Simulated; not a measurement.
# Dielectric response of LiF (110) films, part 4 of 5

Wanted: ε of rocksalt LiF (110) by finite fields on slabs, and the band edges against the vacuum where run.

Plane-wave DFT, PBEsol, built-in PAW.

So far, gap on the k-mesh (eV): step 2 (relaxing the film, 10 atoms, units 5) 6.19; step 11 (the relaxed film, single point, 16 atoms, units 8) 6.26; step 12 (single point, 16 atoms, units 8, field 0.1 V/Å) 5.64; step 13 (single point, 16 atoms, units 8, field -0.1 V/Å) 5.65; step 15 (relaxation, 24 atoms, units 12) 6.26.

## Step 17: The relaxed film, single point, 24 atoms, units 12

The next thickness, treated alike, so that differences show the interior and the faces cancel.

input.yaml

```yaml
crystal:
  lattice:
    - [2.84964033, 0.0, 0.0]
    - [0.0, 4.03, 0.0]
    - [0.0, 0.0, 33.673021805]
  atoms:
    - { symbol: Li, position: [0.5, 0.5, 0.2741525617] }
    - { symbol: F, position: [0.5, 0.0, 0.2703649385] }
    - { symbol: Li, position: [0.0, 0.0, 0.3082225702] }
    - { symbol: F, position: [0.0, 0.5, 0.3103058153] }
    - { symbol: Li, position: [0.5, 0.5, 0.3542085882] }
    - { symbol: F, position: [0.5, 0.0, 0.3533157149] }
    - { symbol: Li, position: [0.0, 0.0, 0.3945606842] }
    - { symbol: F, position: [0.0, 0.5, 0.3950027507] }
    - { symbol: Li, position: [0.5, 0.5, 0.4372801363] }
    - { symbol: F, position: [0.5, 0.0, 0.437058898] }
    - { symbol: Li, position: [0.0, 0.0, 0.478876075] }
    - { symbol: F, position: [0.0, 0.5, 0.4790159109] }
    - { symbol: Li, position: [0.5, 0.5, 0.5211239248] }
    - { symbol: F, position: [0.5, 0.0, 0.520984089] }
    - { symbol: Li, position: [0.0, 0.0, 0.5627198634] }
    - { symbol: F, position: [0.0, 0.5, 0.562941102] }
    - { symbol: Li, position: [0.5, 0.5, 0.6054393157] }
    - { symbol: F, position: [0.5, 0.0, 0.6049972493] }
    - { symbol: Li, position: [0.0, 0.0, 0.6457914114] }
    - { symbol: F, position: [0.0, 0.5, 0.6466842856] }
    - { symbol: Li, position: [0.5, 0.5, 0.6917774289] }
    - { symbol: F, position: [0.5, 0.0, 0.6896941849] }
    - { symbol: Li, position: [0.0, 0.0, 0.7258474388] }
    - { symbol: F, position: [0.0, 0.5, 0.729635062] }
kpoints:
  mp_grid: { grid: [10, 6, 1] }
hamiltonian:
  xc: pbesol
scf:
  occupations: { method: fixed }
  convergence: { dr2_threshold: 1.0e-09 }
efield:
  axis: 3
  dipole_correction: true
  ramp_position: 0.97
  ramp_width: 0.06
output:
  eigenvalues: true
  dos: { projected: true, e_range: [-7, 7] }
  write_potential: true
  write_density: true
  volumetric_format: npy
checkpoint:
  write: end12.run
  compress: false
  write_wavefunctions: false
```

Command:

```bash
$ dft run input.yaml --threads 4 --pin off --max-ram 6144MiB --backend cpu --events-out ev --progress --plain --runs-dir out
```

Numbers of over 12 decimals in the logs are rounded to 6 here.

The log of the run:

```text
[...]
Crystal: 24 atoms, lattice volume = 386.703 Å³
Basis set: ecut = 420 eV, 7589 PW (Γ)
Bands: 84, of which v1, the nominal top of the filled ones, is band 60 counted from 1 (59 counted from 0)
Symmetry: 4 space group operations
k-points: 24 of 60
[...]
k-point 1: bands = [... 56 lower, -3.3480, -3.3452, -2.7532, -2.7526, 3.7520, 3.7563, 4.7984, 5.3349, ... 20 higher]
  k-point 2: bands = [... 56 lower, -3.3257, -3.3251, -2.7760, -2.7754, 4.4287, 4.4316, 5.5563, 6.0699, ... 20 higher]
  k-point 23: bands = [... 56 lower, -3.5056, -3.5049, -3.2230, -3.2225, 6.7905, 6.7912, 7.5134, 7.5144, ... 20 higher]
[key lines of the parts left out:]
SCF converged after 9 iterations
Free energy (F): -12077.495292 eV
Fermi energy:    -2.741137 eV
Dipole field:    D = -0.000003 V/Å  (p = -0.000007 e·Å, saw-weighted, corrected)
Work function:   Φ+ = 7.2022 eV   Φ− = 7.2021 eV
```

The job ended after 29 s (4 threads of Arm Neoverse V2, shared host; peak memory 1.4 GiB; 1.9 min of CPU time).

Running mean over 1.425 Å of the planar mean; the ramp of the sawtooth is left out. Table of electron's electrostatic potential energy less the highest filled level by z:

| z (Å) | electron's electrostatic potential energy less the highest filled level (eV) |
| --- | --- |
| 4 | 7.20 |
| 6 | 7.20 |
| 8 | 6.20 |
| 10 | -0.806 |
| 12 | 0.119 |
| 14 | 0.134 |
| 16 | 0.0884 |
| 18 | 0.0339 |
| 20 | 0.118 |
| 22 | 0.325 |
| 24 | -0.844 |
| 26 | 6.92 |
| 28 | 7.20 |
| 30 | 7.20 |

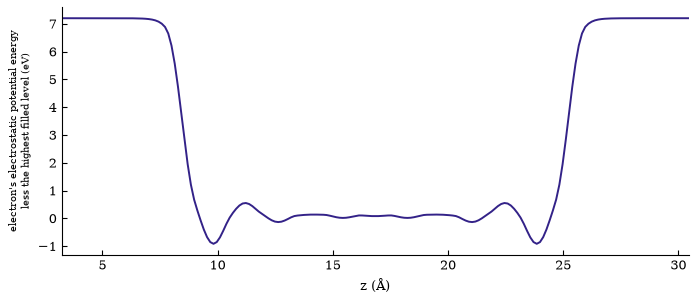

Electron's electrostatic potential energy less the highest filled level against z.

The gap is 6.26 eV, with the valence edge 7.20 eV and the conduction edge 0.95 eV under the upper vacuum level.

## Step 18: Atoms held, 24 atoms, units 12, field 0.1 V/Å

input.yaml: that of step 17 with these lines changed.

```diff
@@ -36,3 +36,3 @@
   occupations: { method: fixed }
-  convergence: { dr2_threshold: 1.0e-09 }
+  convergence: { dr2_threshold: 1.0e-10 }
 efield:
@@ -42,5 +42,4 @@
   ramp_width: 0.06
+  amplitude: 0.1
 output:
-  eigenvalues: true
-  dos: { projected: true, e_range: [-7, 7] }
   write_potential: true
@@ -48,5 +47 @@
   volumetric_format: npy
-checkpoint:
-  write: end12.run
-  compress: false
-  write_wavefunctions: false
```

The log of the run:

```text
[...]
Crystal: 24 atoms, lattice volume = 386.703 Å³
Basis set: ecut = 420 eV, 7589 PW (Γ)
Bands: 84, of which v1, the nominal top of the filled ones, is band 60 counted from 1 (59 counted from 0)
Symmetry: 4 space group operations
k-points: 24 of 60
[...]
k-point 0: bands = [... 56 lower, -3.1667, -3.1103, -3.0447, -2.3727, 2.9899, 3.9993, 4.0327, 5.2138, ... 20 higher]
  k-point 1: bands = [... 56 lower, -3.1982, -3.1222, -3.0142, -2.3838, 3.2286, 4.2464, 4.2756, 5.4703, ... 20 higher]
  k-point 2: bands = [... 56 lower, -3.2353, -3.1455, -2.9701, -2.4060, 3.9135, 4.9288, 5.0103, 6.1931, ... 20 higher]
  k-point 23: bands = [... 56 lower, -3.5379, -3.3696, -3.1422, -2.8867, 6.4415, 7.1111, 7.4537, 7.5225, ... 20 higher]
[key lines of the parts left out:]
SCF converged after 12 iterations
Free energy (F): -12077.498212 eV
Fermi energy:    -2.372725 eV
Dipole field:    D = 0.027325 V/Å  (p = 0.058394 e·Å, saw-weighted, corrected)
```

It took 32 s on 4 threads; peak memory 1.4 GiB.

The dipole is 0.0584 e·Å, and the gap on the mesh 5.363 eV.

## Step 19: Single point, 24 atoms, units 12, field -0.1 V/Å

input.yaml: that of step 18 with these lines changed.

```diff
@@ -42,3 +42,3 @@
   ramp_width: 0.06
-  amplitude: 0.1
+  amplitude: -0.1
 output:
```

The log of the run:

```text
[...]
Crystal: 24 atoms, lattice volume = 386.703 Å³
Basis set: ecut = 420 eV, 7589 PW (Γ)
Bands: 84, of which v1, the nominal top of the filled ones, is band 60 counted from 1 (59 counted from 0)
Symmetry: 4 space group operations
k-points: 24 of 60
[...]
k-point 0: bands = [... 56 lower, -3.1671, -3.1098, -3.0452, -2.3733, 2.9906, 3.9989, 4.0323, 5.2143, ... 20 higher]
  k-point 1: bands = [... 56 lower, -3.1986, -3.1216, -3.0147, -2.3844, 3.2293, 4.2460, 4.2751, 5.4708, ... 20 higher]
  k-point 2: bands = [... 56 lower, -3.2357, -3.1449, -2.9706, -2.4066, 3.9141, 4.9284, 5.0099, 6.1935, ... 20 higher]
  k-point 23: bands = [... 56 lower, -3.5373, -3.3697, -3.1430, -2.8873, 6.4408, 7.1119, 7.4548, 7.5215, ... 20 higher]
[key lines of the parts left out:]
SCF converged after 12 iterations
Free energy (F): -12077.498213 eV
Fermi energy:    -2.373281 eV
Dipole field:    D = -0.027330 V/Å  (p = -0.058406 e·Å, saw-weighted, corrected)
```

Elapsed: 33 s, on 4 threads; peak memory 1.4 GiB; 2.1 min of CPU time.

The dipole is -0.0584 e·Å, and the gap on the mesh 5.364 eV.

## Step 20: Response with the atoms held, 24 atoms, units 12

This step: plane-wave DFT, PBEsol, built-in PAW; response to a field along the normal, atoms held.

Local field over the applied field, running mean. From the potentials at -0.1 and 0.1 V/Å; running mean over 1.425 Å, taken twice. Table of local field over applied field by z:

| z (Å) | local field over applied field |
| --- | --- |
| 6 | 0.995 |
| 8 | 0.775 |
| 10 | 0.449 |
| 12 | 0.480 |
| 14 | 0.481 |
| 16 | 0.480 |
| 18 | 0.480 |
| 20 | 0.481 |
| 22 | 0.484 |
| 24 | 0.447 |
| 26 | 0.854 |
| 28 | 0.998 |

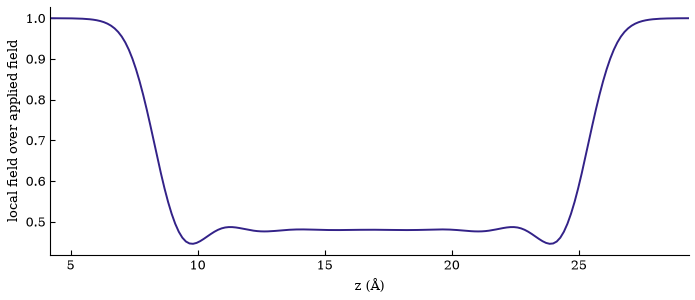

Local field over applied field, plotted against z.

The induced dipole is that of a conductor 9.20 Å thick.

## Step 21: Relaxing in the field, 24 atoms, units 12, field 0.05 V/Å

This step: plane-wave DFT, PBEsol, built-in PAW.

The same pair of relaxations in the field for this thickness.

input.yaml: that of step 19 with these lines changed.

```diff
@@ -42,3 +42,6 @@
   ramp_width: 0.06
-  amplitude: -0.1
+  amplitude: 0.05
+relax:
+  f_tol: 0.0006
+  max_steps: 70
 output:
```

The log of the run:

```text
[...]
Crystal: 24 atoms, lattice volume = 386.703 Å³
Basis set: ecut = 420 eV, 7589 PW (Γ), exchange–correlation on 40×54×480 points (8 copies of the dense FFT grid, shifted against one another)
Bands: 84, of which v1, the nominal top of the filled ones, is band 60 counted from 1 (59 counted from 0)
Symmetry: 4 space group operations
k-points: 24 of 60
[...]
- { symbol: F, position: [0.0, 0.5, 0.562893] }
    - { symbol: Li, position: [0.5, 0.5, 0.605490] }
    - { symbol: F, position: [0.5, 0.0, 0.604964] }
    - { symbol: Li, position: [0.0, 0.0, 0.645863] }
    - { symbol: F, position: [0.0, 0.5, 0.646630] }
    - { symbol: Li, position: [0.5, 0.5, 0.691815] }
    - { symbol: F, position: [0.5, 0.0, 0.689681] }
    - { symbol: Li, position: [0.0, 0.0, 0.725931] }
    - { symbol: F, position: [0.0, 0.5, 0.729566] }
[key lines of the parts left out:]
SCF converged after 9 iterations
Free energy (F): -12077.496213 eV
Fermi energy:    -2.704487 eV
Dipole field:    D = 0.023451 V/Å  (p = 0.050117 e·Å, saw-weighted, corrected)
```

Elapsed: 71 s, on 4 threads; peak memory 1.2 GiB.

No atom moved by 0.005 Å in the relaxation.

The relaxation took 4 steps and lowered the energy by 5.2e-4 eV; the largest force on the free atoms ends at 5.5e-4 eV/Å.

The dipole is 0.0501 e·Å, and the gap on the mesh 6.128 eV.

## Step 22: Field on, atoms free, 24 atoms, units 12, field -0.05 V/Å

The opposite sign, again from the field-free geometry; the difference of the two cancels what relaxes without a field.

input.yaml: that of step 21 with these lines changed.

```diff
@@ -42,3 +42,3 @@
   ramp_width: 0.06
-  amplitude: 0.05
+  amplitude: -0.05
 relax:
```

The log of the run:

```text
[...]
Crystal: 24 atoms, lattice volume = 386.703 Å³
Basis set: ecut = 420 eV, 7589 PW (Γ), exchange–correlation on 40×54×480 points (8 copies of the dense FFT grid, shifted against one another)
Bands: 84, of which v1, the nominal top of the filled ones, is band 60 counted from 1 (59 counted from 0)
Symmetry: 4 space group operations
k-points: 24 of 60
[...]
- { symbol: F, position: [0.0, 0.5, 0.563001] }
    - { symbol: Li, position: [0.5, 0.5, 0.605407] }
    - { symbol: F, position: [0.5, 0.0, 0.605047] }
    - { symbol: Li, position: [0.0, 0.0, 0.645738] }
    - { symbol: F, position: [0.0, 0.5, 0.646760] }
    - { symbol: Li, position: [0.5, 0.5, 0.691767] }
    - { symbol: F, position: [0.5, 0.0, 0.689730] }
    - { symbol: Li, position: [0.0, 0.0, 0.725787] }
    - { symbol: F, position: [0.0, 0.5, 0.729729] }
[key lines of the parts left out:]
SCF converged after 5 iterations
Free energy (F): -12077.496213 eV
Fermi energy:    -2.704539 eV
Dipole field:    D = -0.023451 V/Å  (p = -0.050117 e·Å, saw-weighted, corrected)
```

Run time: 64 s. Hardware: 4 threads; peak memory 1.2 GiB.

No atom moved by 0.005 Å in the relaxation.

The relaxation took 4 steps and lowered the energy by 5.2e-4 eV; the largest force on the free atoms ends at 4.0e-4 eV/Å.

The dipole is -0.0501 e·Å, and the gap on the mesh 6.128 eV.

## Step 23: Response with the atoms relaxed, 24 atoms, units 12

This step: plane-wave DFT, PBEsol, built-in PAW; response to a field along the normal, atoms relaxed.

This step gave:

```
equivalent conductor thickness p/(ε₀AE) : 15.79 Å
inner field over outer field            : 0.1098
local ε in the middle                   : 9.109
```

Local field over the applied field, running mean. From the potentials at -0.05 and 0.05 V/Å; running mean over 1.425 Å, taken twice. Table of local field over applied field by z:

| z (Å) | local field over applied field |
| --- | --- |
| 5 | 1.000 |
| 6 | 0.995 |
| 7 | 0.928 |
| 8 | 0.575 |
| 9 | 0.232 |
| 10 | 0.0227 |
| 11 | 0.165 |
| 12 | 0.120 |
| 13 | 0.0748 |
| 14 | 0.126 |
| 15 | 0.101 |
| 16 | 0.0976 |
| 17 | 0.115 |
| 18 | 0.0929 |
| 19 | 0.110 |
| 20 | 0.117 |
| 21 | 0.0709 |
| 22 | 0.151 |
| 23 | 0.116 |
| 24 | 0.0355 |
| 25 | 0.334 |
| 26 | 0.686 |
| 27 | 0.972 |
| 28 | 0.998 |
| 29 | 1.000 |

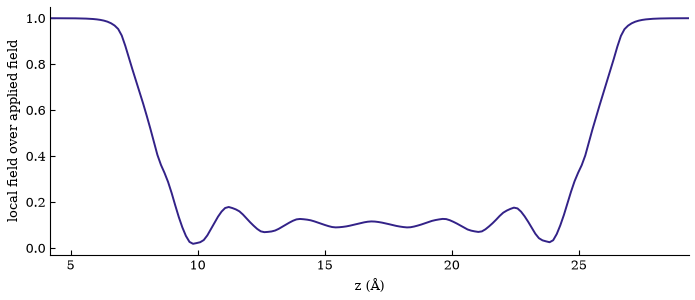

Local field over applied field against z.

The induced dipole is that of a conductor 15.79 Å thick.

## Step 24: Electronic ε from the series

This step: plane-wave DFT, PBEsol, built-in PAW; permittivity from the thickness series, atoms held.

Each added layer adds t(1 − 1/ε) to the dipole term, so the slope against thickness gives ε without a choice of where the film ends.

This step gave:

| Quantity | Value |
| --- | --- |
| slope | 0.5191 |
| intercept of the fit | 1.172 Å |
| ε of the interior | 2.080 |

Equivalent conductor thickness against distance between the outer atoms:

| distance between the outer atoms (Å) | equivalent conductor thickness (Å) |
| --- | --- |
| 5.57 | 4.07 |
| 9.81 | 6.26 |
| 15.46 | 9.20 |

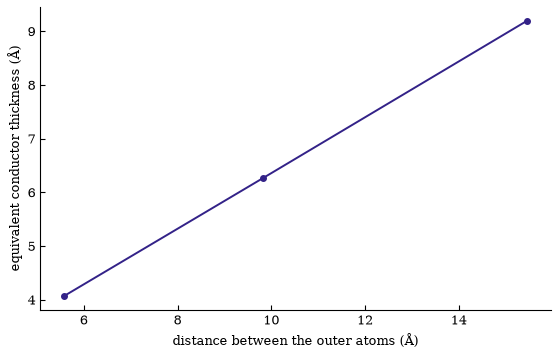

Equivalent conductor thickness, plotted against distance between the outer atoms.

By hand, from the thinnest and the thickest film: slope = (9.202 − 4.065) / (15.465 − 5.569) = 0.519, so ε = 1/(1 − 0.519) = 2.08.

## Step 25: Static ε from the series

This step: plane-wave DFT, PBEsol, built-in PAW; permittivity from the thickness series, atoms relaxed.

The same fit for the relaxed films. The nearer its slope lies to 1, the more ε hangs on small errors.

This step gave:

- slope: 0.8839
- intercept of the fit: 2.123 Å
- ε of the interior: 8.613

Table of equivalent conductor thickness by distance between the outer atoms:

| distance between the outer atoms (Å) | equivalent conductor thickness (Å) |
| --- | --- |
| 5.57 | 7.05 |
| 15.47 | 15.8 |

By hand, from the thinnest and the thickest film: slope = (15.794 − 7.046) / (15.466 − 5.569) = 0.884, so ε = 1/(1 − 0.884) = 8.61. One nm of such a film has the capacitance of 3.9/8.61 = 0.45 nm of SiO₂ (its equivalent oxide thickness).

[end of part 4 of 5]

[Logs are printed without paths, hosts, clocks, repeated set-up lines and the standing remarks that a program may print on its own settings, such as how far it seeks lower states.]

[Hosts, paths, dates, database ids (printed as entryN), source tags and the programs' standing remarks are cut or masked in the printed files.]

[Maps of the electrostatic potential energy from the program leave out the sawtooth potential of an applied field or a dipole correction, so their vacuum need not be flat; planar profiles and work functions include it.]
